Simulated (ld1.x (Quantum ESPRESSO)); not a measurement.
# An ultrasoft potential for osmium, from input to tests

Do these settings give a usable potential? It is generated, then checked for transferability, scattering, ghosts and hardness.

Method: ld1.x (Quantum ESPRESSO) 7.5, PBEsol, scalar-relativistic.

## (1) Settings

Typed settings, in words:

```json
{
 "element": "osmium (Os, Z = 76)",
 "type": "ultrasoft",
 "frozen core": "[Kr] 4d10",
 "valence charge": "30",
 "reference configuration": "4f14 5s2 5p6 5d6 6s2 6p0",
 "partial waves": "5s (bound): rcut 1.30, rcutus 1.50 bohr; 6s (bound): rcut 1.30, rcutus 1.50 bohr; 5p (bound): rcut 1.75, rcutus 2.40 bohr; 6p (bound, empty): rcut 1.75, rcutus 2.40 bohr; 5d (bound): rcut 2.05, rcutus 2.55 bohr; 5d channel at 1.7 Ry: rcut 2.05, rcutus 2.55 bohr; 4f (bound): rcut 0.70, rcutus 0.90 bohr; 4f channel at 1.35 Ry: rcut 0.70, rcutus 0.90 bohr",
 "local potential": "all-electron potential smoothed inside 1.80 bohr (lloc = -1)",
 "core correction": "not asked for",
 "augmentation charge": "PSQ, inside the norm-conserving radii"
}
```

The nodes and maxima of the atom's own shells, from an earlier all-electron run, set the scale for the radii.

All-electron outer shells of the reference configuration (PBEsol, scalar-relativistic, ld1.x):

```json
{"shell": "4p", "level (eV)": "-471.27", "outermost node (bohr)": "0.23", "outermost maximum (bohr)": "0.42"}
{"shell": "4d", "level (eV)": "-272.70", "outermost node (bohr)": "0.21", "outermost maximum (bohr)": "0.44"}
{"shell": "5s", "level (eV)": "-91.60", "outermost node (bohr)": "0.51", "outermost maximum (bohr)": "0.91"}
{"shell": "4f", "level (eV)": "-52.02", "outermost node (bohr)": "–", "outermost maximum (bohr)": "0.40"}
{"shell": "5p", "level (eV)": "-50.86", "outermost node (bohr)": "0.55", "outermost maximum (bohr)": "1.03"}
{"shell": "5d", "level (eV)": "-6.29", "outermost node (bohr)": "0.60", "outermost maximum (bohr)": "1.36"}
{"shell": "6s", "level (eV)": "-6.19", "outermost node (bohr)": "1.20", "outermost maximum (bohr)": "2.48"}
{"shell": "6p", "level (eV)": "-1.23", "outermost node (bohr)": "1.44", "outermost maximum (bohr)": "3.51"}
```

## (2) The generation run

Contents of Os.in:

```
 &input
   title='Os', zed=76., rel=1, dft='PBESOL', iswitch=3,
   config='[Xe] 4f14 5d6 6s2 6p0',
   nld=4, rlderiv=2.75, eminld=-9.0, emaxld=5.0, deld=0.04
 /
 &inputp
   pseudotype=3, tm=.true., lloc=-1, rcloc=1.80,
   nlcc=.false.,
   which_augfun='PSQ', rmatch_augfun_nc=.true.,
   file_pseudopw='Os.UPF', file_wfcaegen='ae.wfc', file_wfcncgen='nc.wfc', file_beta='beta', file_chi='chi', file_wfcusgen='us.wfc'
 /
8
5S  1  0   2.00   0.00  1.30  1.50  0.0
6S  2  0   2.00   0.00  1.30  1.50  0.0
5P  2  1   6.00   0.00  1.75  2.40  0.0
6P  3  1   0.00   0.00  1.75  2.40  0.0
5D  3  2   6.00   0.00  2.05  2.55  0.0
5D  3  2   0.00   1.70  2.05  2.55  0.0
4F  4  3  14.00   0.00  0.70  0.90  0.0
4F  4  3   0.00   1.35  0.70  0.90  0.0
 &test
   configts(1)='4f14 5s2 5p6 5d6 6s2 6p0'
 /
```

Launch:

```bash
ld1.x < Os.in > Os.out
```

What the program wrote to Os.out (without the banner and most projector matrices):

```text
     Program LD1 v.7.5
     --------------------------- All-electron run ----------------------------

     Os
     scalar relativistic calculation

     atomic number is 76.00
     dft =PBESOL   lsd =0 sic =0 latt =0  beta=0.20 tr2=1.0E-14
     Exchange-correlation= PBESOL
                           (   1   4  10   8   0   0   0)
     mesh =1275 r(mesh) =  98.91557 a.u. xmin = -7.00 dx = 0.01250
     1 Ry =  13.60569312 eV, c = 137.03599908

     n l     nl                  e(Ry)          e(Ha)          e(eV)
     1 0     1S 1( 2.00)     -5428.1758     -2714.0879    -73854.0935
     2 0     2S 1( 2.00)      -945.3856      -472.6928    -12862.6268
     2 1     2P 1( 6.00)      -823.2099      -411.6050    -11200.3415
     3 0     3S 1( 2.00)      -219.9895      -109.9948     -2993.1102
     3 1     3P 1( 6.00)      -184.1242       -92.0621     -2505.1369
     4 0     4S 1( 2.00)       -46.4009       -23.2004      -631.3158
     4 1     4P 1( 6.00)       -34.6380       -17.3190      -471.2743
     3 2     3D 1(10.00)      -144.0654       -72.0327     -1960.1092
     5 0     5S 1( 2.00)        -6.7323        -3.3662       -91.5981
     5 1     5P 1( 6.00)        -3.7382        -1.8691       -50.8611
     4 2     4D 1(10.00)       -20.0430       -10.0215      -272.6991
     4 3     4F 1(14.00)        -3.8235        -1.9118       -52.0217
     5 2     5D 1( 6.00)        -0.4620        -0.2310        -6.2855
     6 0     6S 1( 2.00)        -0.4548        -0.2274        -6.1873
     6 1     6P 1( 0.00)        -0.0906        -0.0453        -1.2329

     final scf error:  2.9E-16 reached in  29 iterations

     Etot =  -34497.821360 Ry,  -17248.910680 Ha, -469366.770842 eV

     Ekin =   38242.691081 Ry,   19121.345541 Ha,  520318.319048 eV
     Encl =  -85517.352213 Ry,  -42758.676107 Ha,-1163522.850902 eV
     Eh   =   13443.271206 Ry,    6721.635603 Ha,  182905.022594 eV
     Exc  =    -666.431434 Ry,    -333.215717 Ha,   -9067.261582 eV

     normalization and overlap integrals

     s(1S/1S) =  1.000000  <r> =   0.0177  <r2> =    0.0004  r(max) =   0.0110
     s(2S/2S) =  1.000000  <r> =   0.0749  <r2> =    0.0066  r(max) =   0.0636
     s(2P/2P) =  1.000000  <r> =   0.0673  <r2> =    0.0055  r(max) =   0.0520
     s(3S/3S) =  1.000000  <r> =   0.1939  <r2> =    0.0430  r(max) =   0.1794
     s(3P/3P) =  1.000000  <r> =   0.1946  <r2> =    0.0439  r(max) =   0.1772
     s(4S/4S) =  1.000000  <r> =   0.4319  <r2> =    0.2106  r(max) =   0.4042
     s(4P/4P) =  1.000000  <r> =   0.4596  <r2> =    0.2402  r(max) =   0.4250
     s(3D/3D) =  1.000000  <r> =   0.1762  <r2> =    0.0364  r(max) =   0.1450
     s(5S/5S) =  1.000000  <r> =   1.0056  <r2> =    1.1355  r(max) =   0.9110
     s(5P/5P) =  1.000000  <r> =   1.1694  <r2> =    1.5497  r(max) =   1.0323
     s(4D/4D) =  1.000000  <r> =   0.4891  <r2> =    0.2769  r(max) =   0.4357
     s(4F/4F) =  1.000000  <r> =   0.5566  <r2> =    0.3823  r(max) =   0.4042
     s(5D/5D) =  1.000000  <r> =   1.8164  <r2> =    3.9945  r(max) =   1.3590
     s(6S/6S) =  1.000000  <r> =   2.9655  <r2> =   10.0668  r(max) =   2.4763
     s(6P/6P) =  1.000000  <r> =   4.6432  <r2> =   25.6773  r(max) =   3.5140

     ------------------------ End of All-electron run ------------------------

     --------------------- Generating US pseudopotential ---------------------

      Generating local potential from pseudized AE potential:
      Matching radius rcloc =   1.8000

      Local pseudo, rcloc= 1.812 Estimated cut-off energy=     7.70 Ry
      Wfc-us  5S rcutus= 1.483  Estimated cut-off energy=    24.64 Ry
      Wfc-us  6S rcutus= 1.483  Estimated cut-off energy=    48.23 Ry
      Wfc-us  5P rcutus= 2.385  Estimated cut-off energy=    15.77 Ry
      Wfc-us  6P rcutus= 2.385  Estimated cut-off energy=    12.04 Ry
      Wfc-us  5D rcutus= 2.571  Estimated cut-off energy=    17.84 Ry
      Wfc-us  5D rcutus= 2.571  Estimated cut-off energy=    15.13 Ry
      Wfc-us  4F rcutus= 0.900  Estimated cut-off energy=   198.37 Ry
      Wfc-us  4F rcutus= 0.900  Estimated cut-off energy=   322.01 Ry

     Q pseudized with Bessel functions
     Expected ecutrho=    1235.8235 due to l1=  2   l2=  3

     ------------------- End of pseudopotential generation -------------------

     [... the all-electron block is printed once more ...]


     Computing logarithmic derivative in   2.75395
     Computing logarithmic derivative in   2.75395
     Computing the partial wave expansion
     R is outside the sphere for l=    0 j= 0.00
     R is outside the sphere for l=    0 j= 0.00
     R is outside the sphere for l=    1 j= 0.00
     R is outside the sphere for l=    1 j= 0.00
     R is outside the sphere for l=    2 j= 0.00
     R is outside the sphere for l=    2 j= 0.00
     R is outside the sphere for l=    3 j= 0.00
     R is outside the sphere for l=    3 j= 0.00

     ---------------------- Testing the pseudopotential ----------------------

     Os
     scalar relativistic calculation

     atomic number is 76.00   valence charge is 30.00
     dft =PBESOL   lsd =0 sic =0 latt =0  beta=0.20 tr2=1.0E-14
     mesh =1275 r(mesh) =  98.91557 xmin = -7.00 dx = 0.01250

     n l     nl             e AE (Ry)        e PS (Ry)    De AE-PS (Ry)
     4 3     4F   1(14.00)       -3.82352       -3.82352        0.00000
     1 0     5S   1( 2.00)       -6.73233       -6.73220       -0.00014
     2 1     5P   1( 6.00)       -3.73822       -3.73812       -0.00010
     3 2     5D   1( 6.00)       -0.46198       -0.46191       -0.00006
     2 0     6S   1( 2.00)       -0.45476       -0.45474       -0.00002
     3 1     6P   1( 0.00)       -0.09062       -0.09061       -0.00000

     eps = 2.5E-15  iter = 15

     Etot =  -34497.821360 Ry,  -17248.910680 Ha, -469366.770842 eV
     Etotps =  -899.507941 Ry,    -449.753970 Ha,  -12238.429000 eV

     Ekin =     255.661378 Ry,     127.830689 Ha,    3478.450259 eV
     Encl =   -1851.728357 Ry,    -925.864178 Ha,  -25194.047768 eV
     Ehrt =     826.674655 Ry,     413.337328 Ha,   11247.481674 eV
     Ecxc =     -64.314425 Ry,     -32.157212 Ha,    -875.042329 eV
     Epseu=     -65.801193 Ry,     -32.900596 Ha,    -895.270836 eV

     ---------------------- End of pseudopotential test ----------------------
```

It took 4.5 s on 1 thread of Neoverse-V1, shared host. (Generation and the later configuration tests together.)

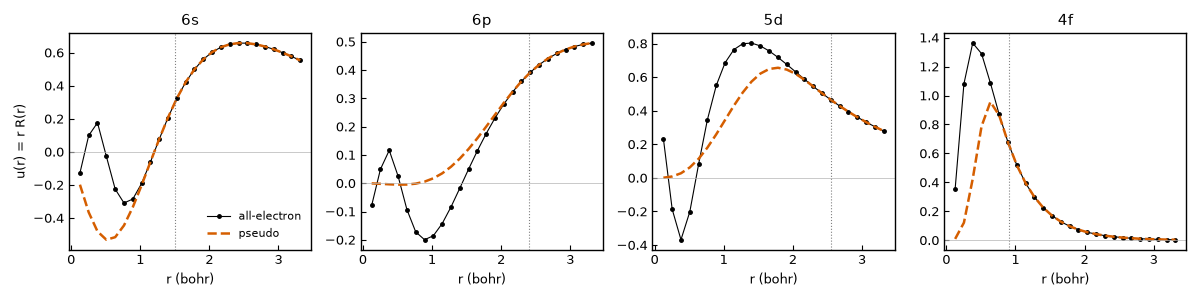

Bound waves of the atom and their pseudo partners (6s, 6p, 5d, 4f), with the matching radii dotted. The curves join 26 sampled radii, too few to resolve the innermost nodes.

## (3) Configuration tests

Contents of Os.test.in:

```
 &input
   title='Os', zed=76., rel=1, dft='PBESOL', iswitch=2,
   config='[Xe] 4f14 5d6 6s2 6p0'
 /
 &test
   file_pseudo='Os.UPF', nconf=8,
   configts(1)='4f14 5s2 5p6 5d6 6s2 6p0',
   configts(2)='4f14 5s2 5p6 5d6 6s1 6p0',
   configts(3)='4f14 5s2 5p6 5d6 6s0 6p0',
   configts(4)='4f14 5s2 5p6 5d5 6s0 6p0',
   configts(5)='4f13 5s2 5p6 5d6 6s2 6p0',
   configts(6)='4f14 5s2 5p6 5d7 6s0 6p0',
   configts(7)='4f14 5s2 5p6 5d6.5 6s1.5 6p0',
   configts(8)='4f14 5s2 5p6 5d6 6s1.5 6p0'
 /
```

Launch:

```bash
ld1.x < Os.test.in > Os.test.out
```

Os.test.out, the pseudopotential blocks, each with the warnings that came before it:

```text
     ---------------------- Testing the pseudopotential ----------------------

     Os
     scalar relativistic calculation

     atomic number is 76.00   valence charge is 30.00
     dft =PBESOL   lsd =0 sic =0 latt =0  beta=0.20 tr2=1.0E-14
     mesh =1275 r(mesh) =  98.91557 xmin = -7.00 dx = 0.01250

     n l     nl             e AE (Ry)        e PS (Ry)    De AE-PS (Ry)
     4 3     4F   1(14.00)       -3.82352       -3.82352        0.00000
     1 0     5S   1( 2.00)       -6.73233       -6.73220       -0.00014
     2 1     5P   1( 6.00)       -3.73822       -3.73812       -0.00010
     3 2     5D   1( 6.00)       -0.46198       -0.46191       -0.00006
     2 0     6S   1( 2.00)       -0.45476       -0.45474       -0.00002
     3 1     6P   1( 0.00)       -0.09062       -0.09061       -0.00000

     eps = 9.2E-15  iter = 11

     Etot =  -34497.821361 Ry,  -17248.910680 Ha, -469366.770844 eV
     Etotps =  -899.507938 Ry,    -449.753969 Ha,  -12238.428964 eV

     Ekin =     255.661379 Ry,     127.830690 Ha,    3478.450267 eV
     Encl =   -1851.728357 Ry,    -925.864179 Ha,  -25194.047779 eV
     Ehrt =     826.674656 Ry,     413.337328 Ha,   11247.481677 eV
     Ecxc =     -64.314425 Ry,     -32.157213 Ha,    -875.042330 eV
     Epseu=     -65.801190 Ry,     -32.900595 Ha,    -895.270799 eV

     ---------------------- End of pseudopotential test ----------------------

     Warning: n=2, l=1 expected 0 nodes, found 1
     Warning: n=4, l=3 expected 0 nodes, found 1
     ---------------------- Testing the pseudopotential ----------------------

     Os
     [...]
     n l     nl             e AE (Ry)        e PS (Ry)    De AE-PS (Ry)
     4 3     4F   1(14.00)       -4.41502       -4.41771        0.00269
     1 0     5S   1( 2.00)       -7.32502       -7.32411       -0.00091
     2 1     5P   1( 6.00)       -4.33293       -4.33252       -0.00040
     3 2     5D   1( 6.00)       -1.04243       -1.04212       -0.00031
     2 0     6S   1( 1.00)       -0.96931       -0.96947        0.00016
     3 1     6P   1( 0.00)       -0.51879       -0.51890        0.00012

     eps = 4.6E-15  iter = 15

     Etot =  -34497.114030 Ry,  -17248.557015 Ha, -469357.147125 eV
     Etotps =  -898.800291 Ry,    -449.400146 Ha,  -12228.800939 eV
     dEtot_ae =       0.707330 Ry
     dEtot_ps =       0.707647 Ry,   Delta E=      -0.000317 Ry

     [...]
     ---------------------- End of pseudopotential test ----------------------

     BEWARE! Errors in PS-KS equations
     Warning: n=1, l=0 expected 0 nodes, found 4
     Warning: n=2, l=0 expected 1 nodes, found 3
     Warning: n=3, l=1 expected 1 nodes, found 5
     ---------------------- Testing the pseudopotential ----------------------

     Os
     [...]
     n l     nl             e AE (Ry)        e PS (Ry)    De AE-PS (Ry)
     4 3     4F   1(14.00)       -5.08370       -5.04448       -0.03922  !
     1 0     5S   1( 2.00)       -7.99351       -7.98123       -0.01228  !
     2 1     5P   1( 6.00)       -5.00198       -4.99108       -0.01090  !
     3 2     5D   1( 6.00)       -1.68717       -1.67566       -0.01151  !
     2 0     6S   1( 0.00)       -1.52758       -1.52758        0.00000
     3 1     6P   1( 0.00)       -1.00186       -1.00186        0.00000

     eps = 5.7E-15  iter = 53

     Etot =  -34495.868979 Ry,  -17247.934490 Ha, -469340.207344 eV
     Etotps =  -126.585668 Ry,     -63.292834 Ha,   -1722.285753 eV
     dEtot_ae =       1.952381 Ry
     dEtot_ps =     772.922270 Ry,   Delta E=    -770.969889 Ry

     [...]
     ---------------------- End of pseudopotential test ----------------------

     BEWARE! Errors in PS-KS equations
     ---------------------- Testing the pseudopotential ----------------------

     Os
     [...]
     n l     nl             e AE (Ry)        e PS (Ry)    De AE-PS (Ry)
     4 3     4F   1(14.00)       -6.09290       -6.00186       -0.09104  !
     1 0     5S   1( 2.00)       -8.98740       -9.02797        0.04057  !
     2 1     5P   1( 6.00)       -5.97622       -6.02951        0.05329  !
     3 2     5D   1( 5.00)       -2.57362       -2.64935        0.07574  !
     2 0     6S   1( 0.00)       -2.23323       -2.23323        0.00000
     3 1     6P   1( 0.00)       -1.61084       -1.61084        0.00000

     eps = 2.4E-16  iter = 41

     Etot =  -34493.746456 Ry,  -17246.873228 Ha, -469311.328938 eV
     Etotps =  -151.505818 Ry,     -75.752909 Ha,   -2061.341666 eV
     dEtot_ae =       4.074905 Ry
     dEtot_ps =     748.002120 Ry,   Delta E=    -743.927215 Ry

     [...]
     ---------------------- End of pseudopotential test ----------------------

     Warning: convergence not achieved
     ---------------------- Testing the pseudopotential ----------------------

     Os
     [...]
     n l     nl             e AE (Ry)        e PS (Ry)    De AE-PS (Ry)
     4 3     4F   1(13.00)       -5.41100       -5.30753       -0.10347  !
     1 0     5S   1( 2.00)       -7.86458       -7.78143       -0.08315  !
     2 1     5P   1( 6.00)       -4.77573       -4.74642       -0.02931  !
     3 2     5D   1( 6.00)       -1.29741       -1.25811       -0.03930  !
     2 0     6S   1( 2.00)       -1.06585       -1.05339       -0.01246  !
     3 1     6P   1( 0.00)       -0.57203       -0.57176       -0.00027

     eps = 5.4E-03  iter =201

     Etot =  -34493.219750 Ry,  -17246.609875 Ha, -469304.162741 eV
     Etotps =  -893.574156 Ry,    -446.787078 Ha,  -12157.695752 eV
     dEtot_ae =       4.601611 Ry
     dEtot_ps =       5.933782 Ry,   Delta E=      -1.332171 Ry

     [...]
     ---------------------- End of pseudopotential test ----------------------

     ---------------------- Testing the pseudopotential ----------------------

     Os
     [...]
     n l     nl             e AE (Ry)        e PS (Ry)    De AE-PS (Ry)
     4 3     4F   1(14.00)       -4.20414       -4.22450        0.02036  !
     1 0     5S   1( 2.00)       -7.12088       -7.12214        0.00127
     2 1     5P   1( 6.00)       -4.14170       -4.14378        0.00208
     3 2     5D   1( 7.00)       -0.90210       -0.90199       -0.00011
     2 0     6S   1( 0.00)       -0.89438       -0.89512        0.00075
     3 1     6P   1( 0.00)       -0.47209       -0.47258        0.00050

     eps = 9.0E-15  iter = 15

     Etot =  -34497.153992 Ry,  -17248.576996 Ha, -469357.690832 eV
     Etotps =  -898.839279 Ry,    -449.419640 Ha,  -12229.331398 eV
     dEtot_ae =       0.667369 Ry
     dEtot_ps =       0.668659 Ry,   Delta E=      -0.001290 Ry

     [...]
     ---------------------- End of pseudopotential test ----------------------

     ---------------------- Testing the pseudopotential ----------------------

     Os
     [...]
     n l     nl             e AE (Ry)        e PS (Ry)    De AE-PS (Ry)
     4 3     4F   1(14.00)       -3.73066       -3.73887        0.00822  !
     1 0     5S   1( 2.00)       -6.64252       -6.64324        0.00072
     2 1     5P   1( 6.00)       -3.65427       -3.65519        0.00092
     3 2     5D   1( 6.50)       -0.40277       -0.40266       -0.00011
     2 0     6S   1( 1.50)       -0.42757       -0.42771        0.00014
     3 1     6P   1( 0.00)       -0.07941       -0.07948        0.00007

     eps = 9.1E-15  iter = 20

     Etot =  -34497.816992 Ry,  -17248.908496 Ha, -469366.711412 eV
     Etotps =  -899.503351 Ry,    -449.751675 Ha,  -12238.366551 eV
     dEtot_ae =       0.004368 Ry
     dEtot_ps =       0.004587 Ry,   Delta E=      -0.000219 Ry

     [...]
     ---------------------- End of pseudopotential test ----------------------

     ---------------------- Testing the pseudopotential ----------------------

     Os
     [...]
     n l     nl             e AE (Ry)        e PS (Ry)    De AE-PS (Ry)
     4 3     4F   1(14.00)       -4.10852       -4.10985        0.00133
     1 0     5S   1( 2.00)       -7.01808       -7.01761       -0.00046
     2 1     5P   1( 6.00)       -4.02511       -4.02489       -0.00023
     3 2     5D   1( 6.00)       -0.74297       -0.74280       -0.00017
     2 0     6S   1( 1.50)       -0.70537       -0.70543        0.00005
     3 1     6P   1( 0.00)       -0.29555       -0.29557        0.00003

     eps = 3.1E-15  iter = 26

     Etot =  -34497.532054 Ry,  -17248.766027 Ha, -469362.834633 eV
     Etotps =  -899.218521 Ry,    -449.609260 Ha,  -12234.491245 eV
     dEtot_ae =       0.289306 Ry
     dEtot_ps =       0.289417 Ry,   Delta E=      -0.000111 Ry

     [...]
     ---------------------- End of pseudopotential test ----------------------
```

3 tests gave no usable energy difference (4f14 5s2 5p6 5d6 6s0 6p0; 4f14 5s2 5p6 5d5 6s0 6p0; 4f13 5s2 5p6 5d6 6s2 6p0).

The tests as a table, with energies relative to 4f14 5s2 5p6 5d6 6s2 6p0. A star marks tests that logged a warning.

```tsv
valence configuration	charge	ΔE all-electron (eV)	error AE − PS (meV)
4f14 5s2 5p6 5d6 6s1 6p0 *	+1	9.624	-4.3
4f14 5s2 5p6 5d7 6s0 6p0	+1	9.080	-18
4f14 5s2 5p6 5d6.5 6s1.5 6p0	0	0.059	-3.0
4f14 5s2 5p6 5d6 6s1.5 6p0	+0.5	3.936	-1.5
```

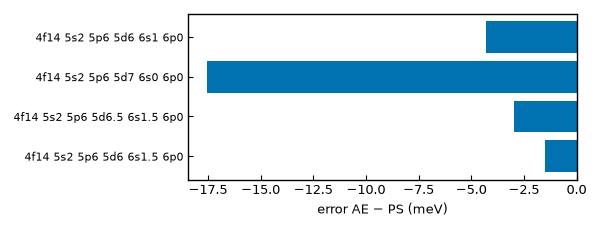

Error of the potential in each test configuration.

## (4) Scattering by logarithmic derivatives

Taken from the files of the generation run. The phase is arctan(r·u′/u) with u = r·R, unwrapped, with energies in Ry. A pole is an energy at which the radial function vanishes at the test radius. The pseudo phase is shifted by a multiple of π to meet the all-electron one at the reference energy. Levels narrower than the energy grid can be missing from the poles. Left out: s, where the overlap operator is not positive , so their phases aren't trusted. The last column is the largest difference on the grid between −1 and +1 Ry.

| channel | radius (bohr) | reference (Ry) | poles AE | poles PS | window around the reference with phases within 0.05 rad (Ry) | largest difference near zero (rad) |
| --- | --- | --- | --- | --- | --- | --- |
| p | 2.75 | -0.09 | -3.70, 2.96 | -3.70, 2.68 | below 3.4 | 0.012 |
| d | 2.75 | -0.46 | -0.09 | -0.09, 4.96 | the whole range | 0.003 |
| f | 2.75 | -3.82 | -3.82, 3.39 | -3.82, 3.39 | the whole range | 0.000 |

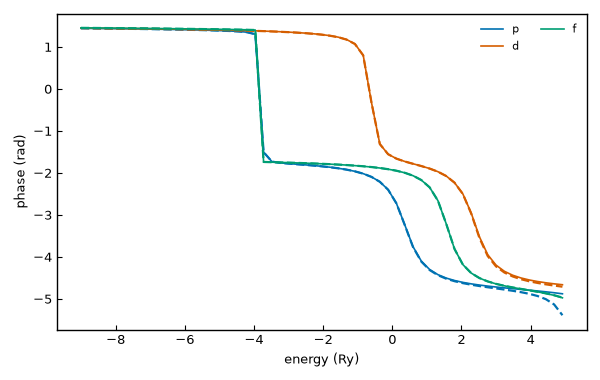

All-electron (solid) and pseudo (dashed) phases against energy.

## (5) Cutoff and ghost test in a Bessel basis

This step uses the generator's waves and projectors in a separate script. Basis: spherical Bessel functions vanishing at 20 bohr, q² up to the cutoff; potential fixed at the reference.

No cutoffs are read. The overlap operator is not positive in s (lowest eigenvalue -1.022), so the test is not defined there. The ghost test is not conclusive.

## (6) Results

| quantity | value |
| --- | --- |
| cutoffs | not determined |
| bound ghosts | not determined |
| largest test error (AE − PS) | -18 meV, for 4f14 5s2 5p6 5d7 6s0 6p0 (3 tests unsolved) |
| largest phase difference near zero energy, channels read | 0.012 rad |
| lowest eigenvalue of the overlap (Bessel basis) | -1.022 (s) |
| density cutoff estimated by the generator | 1236 Ry |

In words: The overlap operator is not positive definite in s, so a plane-wave run would break down once the basis is large enough. The worst unpolarised test, 4f14 5s2 5p6 5d7 6s0 6p0, is off by 18 meV on 9.1 eV; by total energies transferability rates as good where solved. Of the tests 3 gave no usable energy difference, which is a warning in itself. No cutoffs are read. Ghosts could not be judged. Near zero energy the phases of the channels with partial waves that could be evaluated agree within 0.012 rad. All of this concerns the isolated atom, not yet a solid.
